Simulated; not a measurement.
Single-point calculation, with input and output: CaCo

CaCo (F-43m, 2 atoms in the cell), computed with DFT PBE, scalar-relativistic, plane waves, PAW, spin-polarised.

The structure was made by swapping elements on the sites of another compound; it need not be a known phase. It belongs to a series of runs on one base structure; here: zinc blende type (F-43m, No. 216). Figures and captions count atoms from 1; the log counts them from 0 in places.

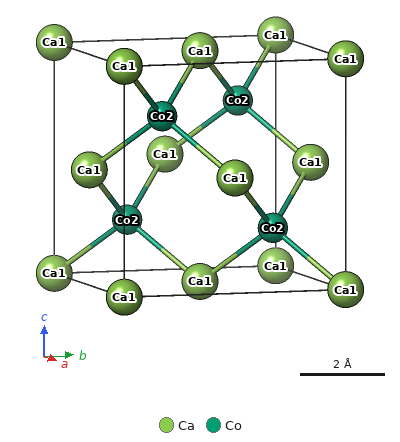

Figure 1. The input geometry (ball-and-stick view of the cell 4 times as large as that of the calculation, set on its symmetry axes, seen slightly off an axis; atoms are numbered from 1 in the order of the input).

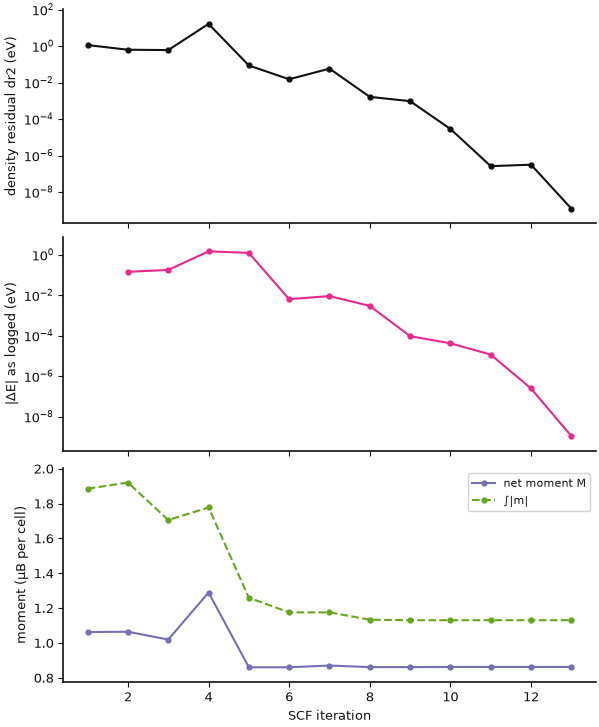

Figure 2. Convergence of the self-consistent field: density residual dr2, size of the energy change and magnetic moment against the SCF iteration. The residual falls unevenly and jumps up by a factor of two or more 2 times on the way down. The net moment goes from 1.1 to 0.9 μB per cell.

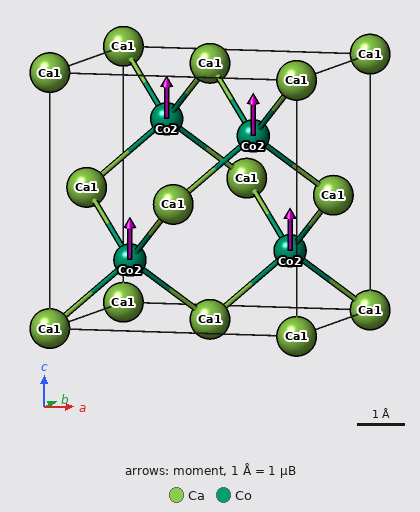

Figure 3. Magnetic moments of the sites as pink arrows (ball-and-stick view of the cell 4 times as large as that of the calculation, set on its symmetry axes, seen slightly off an axis; atoms are numbered from 1 in the order of the input); small moments hardly show. The run is collinear, so the axis drawn is arbitrary. Site moments: Co2 (0.94 μB). They are counted near the atoms and needn't add up to the moment of the cell.

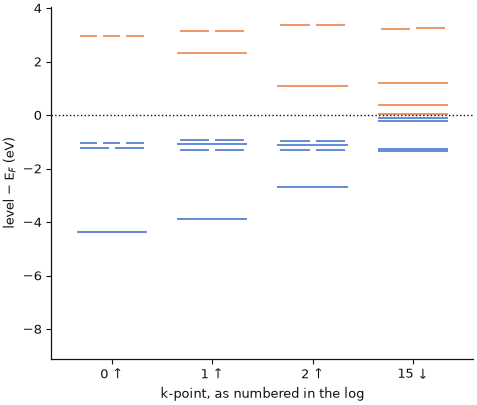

Figure 4. Kohn–Sham levels near the Fermi level (dotted) at the few k-points that the log prints; levels within 0.02 eV of each other stand side by side. The system is metallic on the full mesh.

These pictures come from the run below.

## The input
```yaml
crystal:
  lattice:
    - [0.0, 2.774582617, 2.774582617]
    - [2.774582617, 0.0, 2.774582617]
    - [2.774582617, 2.774582617, 0.0]
  atoms:
    - { symbol: Ca, position: [0.0, 0.0, 0.0] }
    - { symbol: Co, position: [0.75, 0.75, 0.75], spin: 3.0 }
basis:
  ecutwfc: 420
kpoints:
  mp_grid: { grid: [6, 6, 6] }
hamiltonian:
  xc: pbe
scf:
  occupations: { method: gaussian, width: 0.1 }
  lower_state_search: "off"
output:
  forces: true
  stress: true
  eigenvalues: true
  populations: true
magnetization:
  spin_polarized: true
```

Launch command:
```bash
dft run input.yaml --threads 1 --pin off --max-ram 2560MiB --backend cpu --events-out ev --progress --plain --runs-dir out
```

## What the program printed
```
Engine: dft, aarch64-unknown-linux-gnu
Pseudopotentials: kind: paw
Pseudopotential: Ca, paw, valence charge 10, recommended cutoff 420 eV (normal), Ca.paw
Pseudopotential: Co, paw, valence charge 17, recommended cutoff 420 eV (normal), Co.paw
Functional definition: PBE
  parameter kappa = 0.804
  parameter beta = 0.06672455060314922
  exchange = pbe_x(kappa = kappa, mu = beta*pi^2/3)
  correlation = pbe_c(beta = beta)
Crystal: 2 atoms, lattice volume = 42.719 Å³
Basis set: ecut = 420 eV, 869 PW (Γ), exchange–correlation on 54×54×54 points (8 copies of the dense FFT grid, shifted against one another)
Bands: 19, of which v1, the nominal top of the filled ones, is band 14 counted from 1 (13 counted from 0)
Symmetry: 24 space group operations
Space group: F-43m (ITA 216), of the structure as read, at distance tolerance 3.5e-5 Å
Magnetic group: BNS 216.74 (UNI 1576), of the structure as read, at distance tolerance 3.5e-5 Å
k-points: 16 of 216 (time reversal used)
Non-local potential: Ca, projectors of the file, l = 0: 3, l = 1: 2, l = 2: 2
Non-local potential: Co, projectors of the file, l = 0: 3, l = 1: 2, l = 2: 3, l = 3: 1
PAW form: soft (Blöchl's): semilocal exchange-correlation on the pseudo side does not see the compensation charge
PAW one-centre angular grid: Ca, 110 points (default); XC on 64 Gauss nodes
PAW one-centre angular grid: Co, 590 points (default); XC on 64 Gauss nodes
Initial density: superposition of atomic densities (chi_scale 0.1, normalization cell, long waves kept (reshape's long-wave potential 0.00 eV rms))
Starting moments: Σ|m| = 3 μB on 1 of 2 sites
Initial wavefunctions: pseudopotential atomic-orbital guess
Functional: x = pbe(κ = 0.804, μ = 0.2195149727645171), c = pbe(β = 0.06672455060314922)
SCF iter   1: F=—  HF=-6939.130046 eV  |F-HF|=—  |Δ(HF+E_count)|=         —  Δρ=1.07e-1 (↑8.97e-2 ↓1.07e-1)  dr2=1.13e0  dr2_m=3.63e0  M=1.063 μB ∫|m|=1.886 μB  β_m=0.30  ethr=3.10e-3  ⟨swp⟩=6.9  Hψ=3445  notcnv=0
preconditioner: auto → Kerker (q_TF=auto, 2.527 Å⁻¹)  [metal: Δε(μ)=0.023 eV  Ē_g=11.985 eV  σ=0.100 eV  W_gap=0.13  n_scr=14 (ndim 8)  ℏωp=23.4 eV  f_vac=0.000  D(μ)=6.73/eV (n_scr^D=112)]
spin=Collinear: Kerker preconditioning applied to the charge; magnetization (m = ρ↑ − ρ↓) channel mixes plain (no charge-response kernel on spin).
SCF iter   2: F=—  HF=-6938.986695 eV  |F-HF|=—  |Δ(HF+E_count)|=   1.43e-1  Δρ=9.94e-2 (↑9.46e-2 ↓9.94e-2)  dr2=6.28e-1  dr2_m=3.61e0  M=1.065 μB ∫|m|=1.921 μB  β_m=0.30  ethr=3.10e-3  ⟨swp⟩=2.0  Hψ=995  notcnv=0  defer=27
Mixer restart at iter 2: flushing history
spin-set hold released at iteration 2 (the charge has settled, or the pull on large starting moments outlasts its swing): the magnetisation degrees of freedom join the quasi-Newton model from the next iteration; the mixer history was flushed
SCF iter   3: F=—  HF=-6939.163842 eV  |F-HF|=—  |Δ(HF+E_count)|=   1.77e-1  Δρ=9.10e-2 (↑6.80e-2 ↓9.10e-2)  dr2=6.00e-1  dr2_m=2.43e0  M=1.020 μB ∫|m|=1.706 μB  β_m=0.55  ethr=2.33e-3  ⟨swp⟩=2.0  Hψ=747  notcnv=0  defer=27
SCF iter   4: F=—  HF=-6940.629971 eV  |F-HF|=—  |Δ(HF+E_count)|=    1.47e0  Δρ=1.34e-1 (↑1.02e-1 ↓1.34e-1)  dr2=1.64e1  dr2_m=1.15e-1  M=1.290 μB ∫|m|=1.778 μB  β_m=0.34  ethr=2.22e-3  ⟨swp⟩=3.1  Hψ=1357  notcnv=0  defer=27  recentre
SCF iter   5: F=—  HF=-6939.400865 eV  |F-HF|=—  |Δ(HF+E_count)|=    1.23e0  Δρ=1.94e-2 (↑1.25e-2 ↓1.94e-2)  dr2=8.60e-2  dr2_m=9.23e-2  M=0.861 μB ∫|m|=1.260 μB  β_m=0.48  ethr=2.22e-3  ⟨swp⟩=2.4  Hψ=1478  notcnv=0  defer=17
SCF iter   6: F=—  HF=-6939.394502 eV  |F-HF|=—  |Δ(HF+E_count)|=   6.36e-3  Δρ=4.82e-3 (↑4.29e-3 ↓4.82e-3)  dr2=1.51e-2  dr2_m=1.01e-3  M=0.861 μB ∫|m|=1.176 μB  β_m=0.74  ethr=3.18e-4  ⟨swp⟩=2.0  Hψ=928  notcnv=0  defer=21
SCF iter   7: F=—  HF=-6939.403557 eV  |F-HF|=—  |Δ(HF+E_count)|=   9.05e-3  Δρ=8.43e-3 (↑5.68e-3 ↓8.43e-3)  dr2=5.79e-2  dr2_m=9.20e-4  M=0.871 μB ∫|m|=1.176 μB  β_m=0.87  ethr=5.60e-5  ⟨swp⟩=2.0  Hψ=839  notcnv=0  defer=22  recentre
SCF iter   8: F=—  HF=-6939.400594 eV  |F-HF|=—  |Δ(HF+E_count)|=   2.96e-3  Δρ=1.47e-3 (↑9.97e-4 ↓1.47e-3)  dr2=1.64e-3  dr2_m=6.06e-5  M=0.862 μB ∫|m|=1.134 μB  β_m=0.94  ethr=5.60e-5  ⟨swp⟩=2.0  Hψ=832  notcnv=0  defer=23
SCF iter   9: F=—  HF=-6939.400688 eV  |F-HF|=—  |Δ(HF+E_count)|=   9.45e-5  Δρ=1.35e-3 (↑3.92e-4 ↓1.35e-3)  dr2=9.54e-4  dr2_m=9.28e-5  M=0.862 μB ∫|m|=1.131 μB  β_m=0.97  ethr=6.08e-6  ⟨swp⟩=1.0  Hψ=579  notcnv=0  defer=23
SCF iter  10: F=—  HF=-6939.400646 eV  |F-HF|=—  |Δ(HF+E_count)|=   4.19e-5  Δρ=1.88e-4 (↑1.33e-4 ↓1.88e-4)  dr2=2.86e-5  dr2_m=7.77e-7  M=0.863 μB ∫|m|=1.131 μB  β_m=0.98  ethr=3.53e-6  ⟨swp⟩=1.5  Hψ=647  notcnv=0  defer=23
SCF iter  11: F=—  HF=-6939.400658 eV  |F-HF|=—  |Δ(HF+E_count)|=   1.16e-5  Δρ=2.17e-5 (↑2.17e-5 ↓2.02e-5)  dr2=2.61e-7  dr2_m=1.22e-7  M=0.863 μB ∫|m|=1.131 μB  β_m=0.99  ethr=1.06e-7  ⟨swp⟩=1.4  Hψ=670  notcnv=0  defer=23
SCF iter  12: F=—  HF=-6939.400658 eV  |F-HF|=—  |Δ(HF+E_count)|=   2.45e-7  Δρ=1.94e-5 (↑1.94e-5 ↓1.13e-5)  dr2=3.14e-7  dr2_m=8.64e-9  M=0.863 μB ∫|m|=1.131 μB  β_m=1.00  ethr=3.70e-10  ⟨swp⟩=8.4  Hψ=2965  notcnv=0
SCF iter  13: F=-6939.400658 eV  HF=-6939.400658 eV  |F-HF|=3.15e-10  |Δ(HF+E_count)|=   1.09e-9  Δρ=1.69e-6 (↑1.11e-6 ↓1.69e-6)  dr2=1.23e-9  dr2_m=4.67e-10  M=0.863 μB ∫|m|=1.131 μB  ethr=3.70e-10  ⟨swp⟩=2.4  Hψ=1809  notcnv=0
SCF 1 converged in 13 iterations: F = -6939.400658 eV  dr2 = 1.23e-9
  greatest PAW one-centre occupation: 1.003 electrons in one spin orbital (limit 2), on the Co atom at site 1 (counted from 0), in its partial waves of l = 1
SCF converged after 13 iterations
Magnetization: 0.8630 μB (13.9315 up, 13.0685 down)
Absolute magnetization: 1.1371 μB (∫|ρ↑−ρ↓|, with the PAW one-centre terms)
Spin contamination: 0.0366 ħ² per cell (⟨S²⟩ above its minimum at these occupations)
Per-site moments (μB) at R_I (Å): [(-0.018702643135676003, 0.9911793503785427), (0.9408510725050624, 0.9911793503785427)]
Free energy (F): -6939.400658 eV
Harris-Foulkes:  -6939.400658 eV  (|F-HF|=3.15e-10)
Internal energy: -6939.360217 eV  (E = F + TS)
E sigma→0 (E₀):  -6939.380438 eV
Entropy (-TS):   -0.040441 eV (-20.220 meV/atom)
Fermi energy:    8.882390 eV
--- Per-component energies (eV) ---
  E_band       = -505.746968
  E_kinetic    = 745.195145
  E_local      = -4905.631882  (includes V_loc(G=0)·N_el)
  E_nonlocal   = 534.854379
  E_hartree    = 2037.585114
  E_xc         = -295.782137
  E_vxc        = -375.749780  (∫ρ·V_xc dr)
  E_paw        = -2387.782106  (= ΣΔE_a)
  E_vpaw       = -579.585050  (= ΣTr[D̂ρ^β])
  E_aug_tail   = 0.000092  (compensation charges beyond the density's cutoff)
  E_ewald      = -2667.798822
  E_smearing   = -0.040441  (= −TS)
  E_closure    = 0.000000  (closes the sum)
  Σ components = -6939.400658   (vs F -6939.400658, Δ=0.00e0)
--- Forces (eV/Å), atoms counted from 1 ---
  atom   1  Ca     0.00000000     0.00000000     0.00000000
  atom   2  Co    -0.00000000     0.00000000    -0.00000000
  max |Σ_I F_I| component: 3.15e-16 eV/Å
--- Stress (GPa, compression-positive) ---
       13.045471      -0.000000      -0.000000
        0.000000      13.045471      -0.000000
        0.000000      -0.000000      13.045471
  P = ⅓ Tr σ = 13.0455 GPa (130.455 kbar)
--- Band table (eV; the first three rows and the last of 32) ---
  k-point 0 ↑: bands = ["-85.2633", "-48.6506", "-48.6506", "-48.6506", "-30.8236", "-11.9395", "-11.9395", "-11.9395", "4.5105", "7.6527", "7.6527", "7.8488", "7.8488", "7.8488", "11.8427", "11.8427", "11.8427", "14.7032", "14.7032"]
  k-point 1 ↑: bands = ["-85.2631", "-48.6511", "-48.6507", "-48.6507", "-30.8184", "-11.9803", "-11.9431", "-11.9431", "4.9884", "7.5659", "7.5659", "7.8139", "7.9415", "7.9415", "11.2119", "12.0148", "12.0148", "14.5391", "14.5391"]
  k-point 2 ↑: bands = ["-85.2631", "-48.6522", "-48.6508", "-48.6508", "-30.8082", "-12.0598", "-11.9503", "-11.9503", "6.2034", "7.5728", "7.5728", "7.7760", "7.9299", "7.9299", "9.9819", "12.2603", "12.2603", "14.6120", "14.6120"]
  k-point 15 ↓: bands = ["-84.2355", "-47.6442", "-47.6428", "-47.6426", "-30.8162", "-12.0950", "-12.0341", "-12.0064", "7.5289", "7.6180", "8.6450", "8.7782", "8.9296", "9.2440", "10.0891", "12.1181", "12.1291", "14.4433", "15.1893"]
--- Löwdin populations: 2 sites ---
  site symbol       q [e]    m [muB]
     0     Ca      8.7664    -0.0373
     1     Co     17.4642     1.0269
  spilling = 0.028494 (of n_electrons = 27.000000)
```

## File populations.tsv
```
# site	symbol	l	j	q_up	q_dn
# orbitals = lowdin
# n_electrons = 27.000000
# spilling = 0.028494
0	Ca	0_3S	-	0.991236	0.991307
0	Ca	0_4S	-	0.387230	0.432711
0	Ca	1_3P	-	2.986095	2.977832
1	Co	0_3S	-	0.992332	0.992871
1	Co	0_4S	-	0.568257	0.482621
1	Co	1_3P	-	2.997166	2.997157
1	Co	2_3D	-	4.687797	3.746046
```

## Summary

- outcome: converged
- space group (tolerance 0.01 Å): F-43m (216)
- electrons treated: 27
- free energy: −6939.4007 eV
- Fermi energy: 8.882 eV
- gap on the k-point mesh: none (metallic)
- net moment of the cell: 0.86 μB
- integrated absolute moment: 1.14 μB
- pressure: 13.05 GPa
- largest force (length of the vector): under 0.001 eV/Å
- hardware: 1 thread of Arm Neoverse V1, 24 GiB of memory available, shared host
- wall time: 5.2 s
- peak memory: 0.29 GiB

## Notes

The cell is under a pressure of 13.0 GPa at this level, so it is not at its equilibrium volume.
